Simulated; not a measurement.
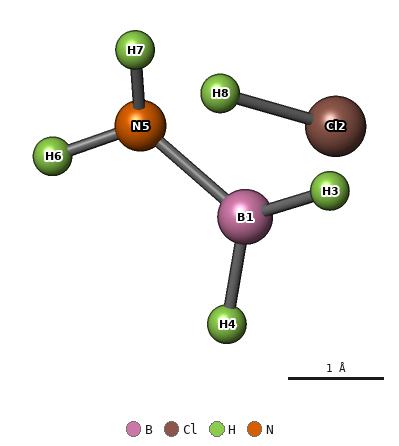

Fig. 1: The starting structure (ball-and-stick view, seen at a tilt; atoms are numbered from 1 in the order of the input). Bond lengths as drawn: B–H 1.21 Å, B–N 1.47 Å, Cl–H 1.45 Å and H–N 1.03 Å.

Molecular dynamics, with input and output: BNH5Cl (part 1 of 5)

BNH5Cl, computed with RKS LDA/def2-SVP.

It belongs to a series of runs on one base structure; here: dynamics from the highest image of the converged band. Figures and captions count atoms from 1; the log counts them from 0 in places.

What the program printed
```
Engine: dft, aarch64-unknown-linux-gnu
Functional definition: SPW92
  exchange = slater_x
  correlation = pw_c
811 factors; their error is unknown
mean field evaluation 1: about -14696.5983 eV, gradient 5.6e1 eV
mean field evaluation 2: about -14677.2546 eV, gradient 1.0e2 eV
mean field evaluation 4: about -14703.6196 eV, gradient 5.0e0 eV
mean field evaluation 8: about -14703.6575 eV, gradient 1.7e-1 eV
mean field -14703.65754371 eV, -540.3494482343 hartree, gradient 4.4e-5 eV, S^2 0.000000; 0 other end points of the search recorded, 0 dependent functions left out
the calculation of the forces begins
reference -14703.65757177 eV, -540.3494492654 hartree; 17, 17 occupied and 54, 54 virtual orbitals, 811 factors
md step     0: t =     0.00 fs  T =   100.0 K  F+E_penalty+E_count = -14703.65754371 eV  E_kin = 0.077556 eV  conserved = -14703.57998771 eV  (25 SCF iters)
these checks for a lower state are left out or cut short: starts, cluster_reference, orbital_swaps, neighbouring_geometries, increment
811 factors; their error is unknown
mean field evaluation 16: about -14703.6841 eV, gradient 6.5e-1 eV
mean field -14703.65388274 eV, -540.3493136963 hartree, gradient 8.7e-6 eV, S^2 0.000000; 0 other end points of the search recorded, 0 dependent functions left out
the calculation of the forces begins
reference -14703.65391092 eV, -540.3493147316 hartree; 17, 17 occupied and 54, 54 virtual orbitals, 811 factors
md step     1: t =     0.50 fs  T =    95.4 K  F+E_penalty+E_count = -14703.65388274 eV  E_kin = 0.073974 eV  conserved = -14703.57990864 eV  (30 SCF iters)
[... from here on the SCF iterations and repeated set-up lines of each step are left out, up to the last step ...]
md step     2: t =     1.00 fs  T =    83.5 K  F+E_penalty+E_count = -14703.64449220 eV  E_kin = 0.064766 eV  conserved = -14703.57972646 eV  (30 SCF iters)
md step     3: t =     1.50 fs  T =    67.9 K  F+E_penalty+E_count = -14703.63220195 eV  E_kin = 0.052696 eV  conserved = -14703.57950601 eV  (30 SCF iters)
md step     4: t =     2.00 fs  T =    53.1 K  F+E_penalty+E_count = -14703.62046857 eV  E_kin = 0.041154 eV  conserved = -14703.57931488 eV  (30 SCF iters)
md step     5: t =     2.50 fs  T =    42.7 K  F+E_penalty+E_count = -14703.61230125 eV  E_kin = 0.033094 eV  conserved = -14703.57920679 eV  (30 SCF iters)
md step     6: t =     3.00 fs  T =    38.9 K  F+E_penalty+E_count = -14703.60940382 eV  E_kin = 0.030193 eV  conserved = -14703.57921045 eV  (29 SCF iters)
md step     7: t =     3.50 fs  T =    41.8 K  F+E_penalty+E_count = -14703.61172012 eV  E_kin = 0.032397 eV  conserved = -14703.57932268 eV  (30 SCF iters)
md step     8: t =     4.00 fs  T =    49.0 K  F+E_penalty+E_count = -14703.61749386 eV  E_kin = 0.037987 eV  conserved = -14703.57950676 eV  (30 SCF iters)
md step     9: t =     4.50 fs  T =    56.9 K  F+E_penalty+E_count = -14703.62386100 eV  E_kin = 0.044162 eV  conserved = -14703.57969909 eV  (30 SCF iters)
md step    10: t =     5.00 fs  T =    61.9 K  F+E_penalty+E_count = -14703.62785665 eV  E_kin = 0.048030 eV  conserved = -14703.57982674 eV  (30 SCF iters)
md step    11: t =     5.50 fs  T =    61.5 K  F+E_penalty+E_count = -14703.62754702 eV  E_kin = 0.047711 eV  conserved = -14703.57983566 eV  (30 SCF iters)
md step    12: t =     6.00 fs  T =    55.6 K  F+E_penalty+E_count = -14703.62284634 eV  E_kin = 0.043126 eV  conserved = -14703.57972018 eV  (30 SCF iters)
md step    13: t =     6.50 fs  T =    46.5 K  F+E_penalty+E_count = -14703.61557579 eV  E_kin = 0.036041 eV  conserved = -14703.57953508 eV  (30 SCF iters)
md step    14: t =     7.00 fs  T =    37.7 K  F+E_penalty+E_count = -14703.60860110 eV  E_kin = 0.029227 eV  conserved = -14703.57937384 eV  (30 SCF iters)
md step    15: t =     7.50 fs  T =    32.4 K  F+E_penalty+E_count = -14703.60440851 eV  E_kin = 0.025094 eV  conserved = -14703.57931469 eV  (30 SCF iters)
md step    16: t =     8.00 fs  T =    31.7 K  F+E_penalty+E_count = -14703.60392182 eV  E_kin = 0.024549 eV  conserved = -14703.57937241 eV  (26 SCF iters)
md step    17: t =     8.50 fs  T =    34.5 K  F+E_penalty+E_count = -14703.60626722 eV  E_kin = 0.026772 eV  conserved = -14703.57949539 eV  (30 SCF iters)
md step    18: t =     9.00 fs  T =    38.6 K  F+E_penalty+E_count = -14703.60954067 eV  E_kin = 0.029934 eV  conserved = -14703.57960655 eV  (30 SCF iters)
md step    19: t =     9.50 fs  T =    41.7 K  F+E_penalty+E_count = -14703.61197538 eV  E_kin = 0.032323 eV  conserved = -14703.57965279 eV  (30 SCF iters)
md step    20: t =    10.00 fs  T =    42.7 K  F+E_penalty+E_count = -14703.61277617 eV  E_kin = 0.033150 eV  conserved = -14703.57962634 eV  (30 SCF iters)
md step    21: t =    10.50 fs  T =    42.2 K  F+E_penalty+E_count = -14703.61227546 eV  E_kin = 0.032720 eV  conserved = -14703.57955512 eV  (30 SCF iters)
md step    22: t =    11.00 fs  T =    41.3 K  F+E_penalty+E_count = -14703.61152955 eV  E_kin = 0.032050 eV  conserved = -14703.57947988 eV  (30 SCF iters)
md step    23: t =    11.50 fs  T =    41.6 K  F+E_penalty+E_count = -14703.61169080 eV  E_kin = 0.032255 eV  conserved = -14703.57943544 eV  (30 SCF iters)
md step    24: t =    12.00 fs  T =    43.9 K  F+E_penalty+E_count = -14703.61345361 eV  E_kin = 0.034013 eV  conserved = -14703.57944082 eV  (30 SCF iters)
md step    25: t =    12.50 fs  T =    48.0 K  F+E_penalty+E_count = -14703.61673760 eV  E_kin = 0.037240 eV  conserved = -14703.57949778 eV  (30 SCF iters)
md step    26: t =    13.00 fs  T =    52.9 K  F+E_penalty+E_count = -14703.62065417 eV  E_kin = 0.041063 eV  conserved = -14703.57959129 eV  (30 SCF iters)
md step    27: t =    13.50 fs  T =    56.8 K  F+E_penalty+E_count = -14703.62374874 eV  E_kin = 0.044057 eV  conserved = -14703.57969173 eV  (30 SCF iters)
md step    28: t =    14.00 fs  T =    57.7 K  F+E_penalty+E_count = -14703.62448086 eV  E_kin = 0.044722 eV  conserved = -14703.57975927 eV  (30 SCF iters)
md step    29: t =    14.50 fs  T =    54.3 K  F+E_penalty+E_count = -14703.62185914 eV  E_kin = 0.042105 eV  conserved = -14703.57975417 eV  (30 SCF iters)
md step    30: t =    15.00 fs  T =    46.9 K  F+E_penalty+E_count = -14703.61605586 eV  E_kin = 0.036401 eV  conserved = -14703.57965486 eV  (30 SCF iters)
md step    31: t =    15.50 fs  T =    37.7 K  F+E_penalty+E_count = -14703.60871189 eV  E_kin = 0.029232 eV  conserved = -14703.57947945 eV  (30 SCF iters)
md step    32: t =    16.00 fs  T =    30.1 K  F+E_penalty+E_count = -14703.60261559 eV  E_kin = 0.023321 eV  conserved = -14703.57929421 eV  (30 SCF iters)
md step    33: t =    16.50 fs  T =    27.7 K  F+E_penalty+E_count = -14703.60065602 eV  E_kin = 0.021465 eV  conserved = -14703.57919100 eV  (30 SCF iters)
md step    34: t =    17.00 fs  T =    32.5 K  F+E_penalty+E_count = -14703.60441854 eV  E_kin = 0.025183 eV  conserved = -14703.57923510 eV  (25 SCF iters)
md step    35: t =    17.50 fs  T =    43.6 K  F+E_penalty+E_count = -14703.61320378 eV  E_kin = 0.033785 eV  conserved = -14703.57941904 eV  (30 SCF iters)
md step    36: t =    18.00 fs  T =    57.4 K  F+E_penalty+E_count = -14703.62414679 eV  E_kin = 0.044484 eV  conserved = -14703.57966232 eV  (30 SCF iters)
md step    37: t =    18.50 fs  T =    69.1 K  F+E_penalty+E_count = -14703.63343839 eV  E_kin = 0.053579 eV  conserved = -14703.57985917 eV  (30 SCF iters)
md step    38: t =    19.00 fs  T =    74.8 K  F+E_penalty+E_count = -14703.63794678 eV  E_kin = 0.058012 eV  conserved = -14703.57993513 eV  (30 SCF iters)
md step    39: t =    19.50 fs  T =    72.9 K  F+E_penalty+E_count = -14703.63639089 eV  E_kin = 0.056517 eV  conserved = -14703.57987424 eV  (29 SCF iters)
md step    40: t =    20.00 fs  T =    64.4 K  F+E_penalty+E_count = -14703.62962870 eV  E_kin = 0.049917 eV  conserved = -14703.57971155 eV  (30 SCF iters)
md step    41: t =    20.50 fs  T =    52.4 K  F+E_penalty+E_count = -14703.62014384 eV  E_kin = 0.040635 eV  conserved = -14703.57950839 eV  (30 SCF iters)
md step    42: t =    21.00 fs  T =    41.0 K  F+E_penalty+E_count = -14703.61109356 eV  E_kin = 0.031765 eV  conserved = -14703.57932895 eV  (30 SCF iters)
md step    43: t =    21.50 fs  T =    33.6 K  F+E_penalty+E_count = -14703.60529115 eV  E_kin = 0.026067 eV  conserved = -14703.57922378 eV  (30 SCF iters)
md step    44: t =    22.00 fs  T =    32.5 K  F+E_penalty+E_count = -14703.60439202 eV  E_kin = 0.025171 eV  conserved = -14703.57922092 eV  (30 SCF iters)
md step    45: t =    22.50 fs  T =    37.5 K  F+E_penalty+E_count = -14703.60844203 eV  E_kin = 0.029121 eV  conserved = -14703.57932082 eV  (30 SCF iters)
md step    46: t =    23.00 fs  T =    46.9 K  F+E_penalty+E_count = -14703.61587557 eV  E_kin = 0.036381 eV  conserved = -14703.57949455 eV  (30 SCF iters)
md step    47: t =    23.50 fs  T =    57.1 K  F+E_penalty+E_count = -14703.62398626 eV  E_kin = 0.044299 eV  conserved = -14703.57968718 eV  (30 SCF iters)
md step    48: t =    24.00 fs  T =    64.4 K  F+E_penalty+E_count = -14703.62980212 eV  E_kin = 0.049971 eV  conserved = -14703.57983109 eV  (30 SCF iters)
md step    49: t =    24.50 fs  T =    66.1 K  F+E_penalty+E_count = -14703.63114845 eV  E_kin = 0.051280 eV  conserved = -14703.57986822 eV  (30 SCF iters)
md step    50: t =    25.00 fs  T =    61.6 K  F+E_penalty+E_count = -14703.62752622 eV  E_kin = 0.047746 eV  conserved = -14703.57978058 eV  (30 SCF iters)
md step    51: t =    25.50 fs  T =    52.5 K  F+E_penalty+E_count = -14703.62036000 eV  E_kin = 0.040752 eV  conserved = -14703.57960757 eV  (26 SCF iters)
md step    52: t =    26.00 fs  T =    42.5 K  F+E_penalty+E_count = -14703.61236967 eV  E_kin = 0.032937 eV  conserved = -14703.57943243 eV  (30 SCF iters)
md step    53: t =    26.50 fs  T =    34.8 K  F+E_penalty+E_count = -14703.60629320 eV  E_kin = 0.026957 eV  conserved = -14703.57933601 eV  (30 SCF iters)
md step    54: t =    27.00 fs  T =    31.3 K  F+E_penalty+E_count = -14703.60365639 eV  E_kin = 0.024308 eV  conserved = -14703.57934842 eV  (30 SCF iters)
md step    55: t =    27.50 fs  T =    32.1 K  F+E_penalty+E_count = -14703.60430426 eV  E_kin = 0.024867 eV  conserved = -14703.57943710 eV  (30 SCF iters)
md step    56: t =    28.00 fs  T =    35.2 K  F+E_penalty+E_count = -14703.60687436 eV  E_kin = 0.027336 eV  conserved = -14703.57953840 eV  (30 SCF iters)
md step    57: t =    28.50 fs  T =    38.9 K  F+E_penalty+E_count = -14703.60975950 eV  E_kin = 0.030159 eV  conserved = -14703.57960085 eV  (30 SCF iters)
md step    58: t =    29.00 fs  T =    41.7 K  F+E_penalty+E_count = -14703.61191527 eV  E_kin = 0.032308 eV  conserved = -14703.57960775 eV  (30 SCF iters)
md step    59: t =    29.50 fs  T =    43.3 K  F+E_penalty+E_count = -14703.61315350 eV  E_kin = 0.033581 eV  conserved = -14703.57957272 eV  (30 SCF iters)
md step    60: t =    30.00 fs  T =    44.4 K  F+E_penalty+E_count = -14703.61396035 eV  E_kin = 0.034437 eV  conserved = -14703.57952295 eV  (30 SCF iters)
md step    61: t =    30.50 fs  T =    45.9 K  F+E_penalty+E_count = -14703.61507985 eV  E_kin = 0.035595 eV  conserved = -14703.57948505 eV  (30 SCF iters)
md step    62: t =    31.00 fs  T =    48.5 K  F+E_penalty+E_count = -14703.61708822 eV  E_kin = 0.037611 eV  conserved = -14703.57947758 eV  (30 SCF iters)
md step    63: t =    31.50 fs  T =    52.3 K  F+E_penalty+E_count = -14703.62008832 eV  E_kin = 0.040580 eV  conserved = -14703.57950844 eV  (30 SCF iters)
md step    64: t =    32.00 fs  T =    56.7 K  F+E_penalty+E_count = -14703.62357981 eV  E_kin = 0.044007 eV  conserved = -14703.57957330 eV  (30 SCF iters)
md step    65: t =    32.50 fs  T =    60.4 K  F+E_penalty+E_count = -14703.62653472 eV  E_kin = 0.046881 eV  conserved = -14703.57965412 eV  (30 SCF iters)
md step    66: t =    33.00 fs  T =    61.9 K  F+E_penalty+E_count = -14703.62769668 eV  E_kin = 0.047977 eV  conserved = -14703.57971991 eV  (30 SCF iters)
md step    67: t =    33.50 fs  T =    59.8 K  F+E_penalty+E_count = -14703.62607926 eV  E_kin = 0.046346 eV  conserved = -14703.57973370 eV  (30 SCF iters)
md step    68: t =    34.00 fs  T =    54.0 K  F+E_penalty+E_count = -14703.62153880 eV  E_kin = 0.041870 eV  conserved = -14703.57966902 eV  (30 SCF iters)
md step    69: t =    34.50 fs  T =    45.9 K  F+E_penalty+E_count = -14703.61516280 eV  E_kin = 0.035632 eV  conserved = -14703.57953073 eV  (26 SCF iters)
md step    70: t =    35.00 fs  T =    38.4 K  F+E_penalty+E_count = -14703.60915725 eV  E_kin = 0.029790 eV  conserved = -14703.57936754 eV  (30 SCF iters)
md step    71: t =    35.50 fs  T =    34.6 K  F+E_penalty+E_count = -14703.60607051 eV  E_kin = 0.026813 eV  conserved = -14703.57925750 eV  (30 SCF iters)
md step    72: t =    36.00 fs  T =    36.5 K  F+E_penalty+E_count = -14703.60759621 eV  E_kin = 0.028331 eV  conserved = -14703.57926555 eV  (30 SCF iters)
md step    73: t =    36.50 fs  T =    44.1 K  F+E_penalty+E_count = -14703.61359462 eV  E_kin = 0.034194 eV  conserved = -14703.57940036 eV  (30 SCF iters)
md step    74: t =    37.00 fs  T =    54.6 K  F+E_penalty+E_count = -14703.62196850 eV  E_kin = 0.042363 eV  conserved = -14703.57960520 eV  (30 SCF iters)
md step    75: t =    37.50 fs  T =    64.1 K  F+E_penalty+E_count = -14703.62952375 eV  E_kin = 0.049732 eV  conserved = -14703.57979146 eV  (30 SCF iters)
md step    76: t =    38.00 fs  T =    68.9 K  F+E_penalty+E_count = -14703.63332970 eV  E_kin = 0.053445 eV  conserved = -14703.57988510 eV  (30 SCF iters)
md step    77: t =    38.50 fs  T =    67.1 K  F+E_penalty+E_count = -14703.63187638 eV  E_kin = 0.052020 eV  conserved = -14703.57985619 eV  (30 SCF iters)
md step    78: t =    39.00 fs  T =    59.1 K  F+E_penalty+E_count = -14703.62556641 eV  E_kin = 0.045845 eV  conserved = -14703.57972123 eV  (30 SCF iters)
md step    79: t =    39.50 fs  T =    47.6 K  F+E_penalty+E_count = -14703.61648017 eV  E_kin = 0.036952 eV  conserved = -14703.57952866 eV  (30 SCF iters)
md step    80: t =    40.00 fs  T =    36.5 K  F+E_penalty+E_count = -14703.60762353 eV  E_kin = 0.028284 eV  conserved = -14703.57934001 eV  (30 SCF iters)
md step    81: t =    40.50 fs  T =    29.3 K  F+E_penalty+E_count = -14703.60195450 eV  E_kin = 0.022742 eV  conserved = -14703.57921280 eV  (30 SCF iters)
md step    82: t =    41.00 fs  T =    28.7 K  F+E_penalty+E_count = -14703.60146891 eV  E_kin = 0.022283 eV  conserved = -14703.57918624 eV  (30 SCF iters)
md step    83: t =    41.50 fs  T =    35.2 K  F+E_penalty+E_count = -14703.60657921 eV  E_kin = 0.027309 eV  conserved = -14703.57927067 eV  (30 SCF iters)
md step    84: t =    42.00 fs  T =    47.1 K  F+E_penalty+E_count = -14703.61595682 eV  E_kin = 0.036514 eV  conserved = -14703.57944246 eV  (30 SCF iters)
md step    85: t =    42.50 fs  T =    60.9 K  F+E_penalty+E_count = -14703.62691385 eV  E_kin = 0.047266 eV  conserved = -14703.57964767 eV  (30 SCF iters)
md step    86: t =    43.00 fs  T =    72.8 K  F+E_penalty+E_count = -14703.63625882 eV  E_kin = 0.056443 eV  conserved = -14703.57981576 eV  (30 SCF iters)
md step    87: t =    43.50 fs  T =    79.3 K  F+E_penalty+E_count = -14703.64139317 eV  E_kin = 0.061508 eV  conserved = -14703.57988529 eV  (26 SCF iters)
md step    88: t =    44.00 fs  T =    79.2 K  F+E_penalty+E_count = -14703.64125584 eV  E_kin = 0.061425 eV  conserved = -14703.57983130 eV  (30 SCF iters)
md step    89: t =    44.50 fs  T =    73.5 K  F+E_penalty+E_count = -14703.63669257 eV  E_kin = 0.057011 eV  conserved = -14703.57968199 eV  (30 SCF iters)
md step    90: t =    45.00 fs  T =    65.1 K  F+E_penalty+E_count = -14703.63001107 eV  E_kin = 0.050502 eV  conserved = -14703.57950863 eV  (30 SCF iters)
md step    91: t =    45.50 fs  T =    57.4 K  F+E_penalty+E_count = -14703.62389077 eV  E_kin = 0.044503 eV  conserved = -14703.57938790 eV  (30 SCF iters)
md step    92: t =    46.00 fs  T =    52.7 K  F+E_penalty+E_count = -14703.62021396 eV  E_kin = 0.040854 eV  conserved = -14703.57936022 eV  (30 SCF iters)
md step    93: t =    46.50 fs  T =    51.6 K  F+E_penalty+E_count = -14703.61943888 eV  E_kin = 0.040025 eV  conserved = -14703.57941354 eV  (30 SCF iters)
md step    94: t =    47.00 fs  T =    53.2 K  F+E_penalty+E_count = -14703.62076143 eV  E_kin = 0.041260 eV  conserved = -14703.57950140 eV  (30 SCF iters)
md step    95: t =    47.50 fs  T =    55.8 K  F+E_penalty+E_count = -14703.62281445 eV  E_kin = 0.043240 eV  conserved = -14703.57957459 eV  (30 SCF iters)
md step    96: t =    48.00 fs  T =    57.8 K  F+E_penalty+E_count = -14703.62442790 eV  E_kin = 0.044823 eV  conserved = -14703.57960468 eV  (30 SCF iters)
md step    97: t =    48.50 fs  T =    58.7 K  F+E_penalty+E_count = -14703.62508739 eV  E_kin = 0.045498 eV  conserved = -14703.57958948 eV  (30 SCF iters)
md step    98: t =    49.00 fs  T =    58.6 K  F+E_penalty+E_count = -14703.62498909 eV  E_kin = 0.045443 eV  conserved = -14703.57954619 eV  (30 SCF iters)
md step    99: t =    49.50 fs  T =    58.4 K  F+E_penalty+E_count = -14703.62478358 eV  E_kin = 0.045283 eV  conserved = -14703.57950010 eV  (30 SCF iters)
md step   100: t =    50.00 fs  T =    58.9 K  F+E_penalty+E_count = -14703.62517839 eV  E_kin = 0.045703 eV  conserved = -14703.57947512 eV  (30 SCF iters)
md step   101: t =    50.50 fs  T =    60.7 K  F+E_penalty+E_count = -14703.62656019 eV  E_kin = 0.047074 eV  conserved = -14703.57948586 eV  (30 SCF iters)
md step   102: t =    51.00 fs  T =    63.5 K  F+E_penalty+E_count = -14703.62876270 eV  E_kin = 0.049230 eV  conserved = -14703.57953300 eV  (30 SCF iters)
md step   103: t =    51.50 fs  T =    66.3 K  F+E_penalty+E_count = -14703.63105935 eV  E_kin = 0.051458 eV  conserved = -14703.57960143 eV  (30 SCF iters)
md step   104: t =    52.00 fs  T =    68.0 K  F+E_penalty+E_count = -14703.63240805 eV  E_kin = 0.052746 eV  conserved = -14703.57966244 eV  (30 SCF iters)
md step   105: t =    52.50 fs  T =    67.3 K  F+E_penalty+E_count = -14703.63190583 eV  E_kin = 0.052224 eV  conserved = -14703.57968213 eV  (27 SCF iters)
md step   106: t =    53.00 fs  T =    64.1 K  F+E_penalty+E_count = -14703.62931288 eV  E_kin = 0.049676 eV  conserved = -14703.57963675 eV  (30 SCF iters)
md step   107: t =    53.50 fs  T =    59.1 K  F+E_penalty+E_count = -14703.62540276 eV  E_kin = 0.045872 eV  conserved = -14703.57953058 eV  (30 SCF iters)
md step   108: t =    54.00 fs  T =    54.8 K  F+E_penalty+E_count = -14703.62186937 eV  E_kin = 0.042465 eV  conserved = -14703.57940486 eV  (30 SCF iters)
md step   109: t =    54.50 fs  T =    53.3 K  F+E_penalty+E_count = -14703.62067471 eV  E_kin = 0.041351 eV  conserved = -14703.57932399 eV  (30 SCF iters)
md step   110: t =    55.00 fs  T =    56.4 K  F+E_penalty+E_count = -14703.62306135 eV  E_kin = 0.043721 eV  conserved = -14703.57934015 eV  (30 SCF iters)
md step   111: t =    55.50 fs  T =    63.6 K  F+E_penalty+E_count = -14703.62876404 eV  E_kin = 0.049305 eV  conserved = -14703.57945872 eV  (30 SCF iters)
md step   112: t =    56.00 fs  T =    72.6 K  F+E_penalty+E_count = -14703.63593009 eV  E_kin = 0.056298 eV  conserved = -14703.57963244 eV  (30 SCF iters)
md step   113: t =    56.50 fs  T =    80.0 K  F+E_penalty+E_count = -14703.64183848 eV  E_kin = 0.062050 eV  conserved = -14703.57978799 eV  (29 SCF iters)
md step   114: t =    57.00 fs  T =    82.7 K  F+E_penalty+E_count = -14703.64402549 eV  E_kin = 0.064162 eV  conserved = -14703.57986360 eV  (30 SCF iters)
md step   115: t =    57.50 fs  T =    79.2 K  F+E_penalty+E_count = -14703.64125263 eV  E_kin = 0.061420 eV  conserved = -14703.57983300 eV  (30 SCF iters)
md step   116: t =    58.00 fs  T =    69.9 K  F+E_penalty+E_count = -14703.63393736 eV  E_kin = 0.054228 eV  conserved = -14703.57970891 eV  (30 SCF iters)
md step   117: t =    58.50 fs  T =    57.3 K  F+E_penalty+E_count = -14703.62397413 eV  E_kin = 0.044441 eV  conserved = -14703.57953265 eV  (30 SCF iters)
md step   118: t =    59.00 fs  T =    44.8 K  F+E_penalty+E_count = -14703.61409721 eV  E_kin = 0.034739 eV  conserved = -14703.57935785 eV  (30 SCF iters)
md step   119: t =    59.50 fs  T =    35.8 K  F+E_penalty+E_count = -14703.60703452 eV  E_kin = 0.027799 eV  conserved = -14703.57923535 eV  (30 SCF iters)
md step   120: t =    60.00 fs  T =    32.9 K  F+E_penalty+E_count = -14703.60470396 eV  E_kin = 0.025504 eV  conserved = -14703.57919951 eV  (22 SCF iters)
```

Timing: the LDA/def2-SVP dynamics run behind this (8 atoms in its input) took 3.6 min (wall time) on one thread of Arm Neoverse V1, with a peak memory of 0.11 GiB. The command was `dft run input.yaml --threads 1 --pin off --max-ram 2048MiB --backend cpu --events-out ev --progress --plain --runs-dir out`. The host was shared with other jobs. The program was a development build.
